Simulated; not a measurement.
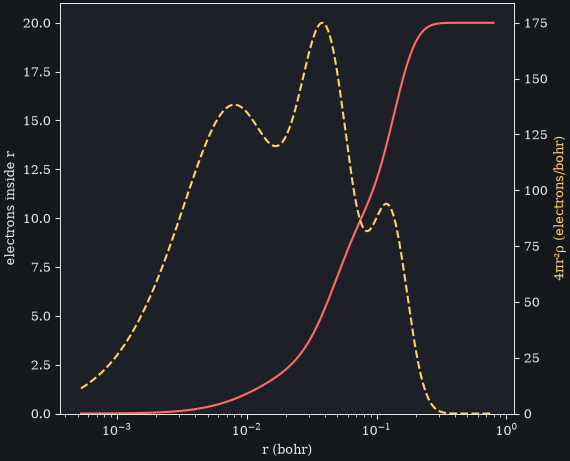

System: the Am⁷⁵⁺ ion, configuration [Ar] 3d2 (high spin). Level of theory: scalar-relativistic Kohn-Sham, LB94 model potential, spin-polarised, spherical densities, finite nucleus. Computed with the in-house radial solver.

The plot shows the number of electrons inside radius r (solid) and the radial density 4πr²ρ (dashed).

Describe it and give its main numbers.

Answer. The count levels off at 20 electrons. Half of them lie within 0.0763 bohr, 90 % within 0.174 bohr and 99 % within 0.250 bohr. The radial density has minima at 0.0167 and 0.0845 bohr, where the count stands at 1.9 and 10.7; these part the shells that the density resolves.

Cost: the run behind this took 0.19 s of wall time on one thread (processor not recorded).
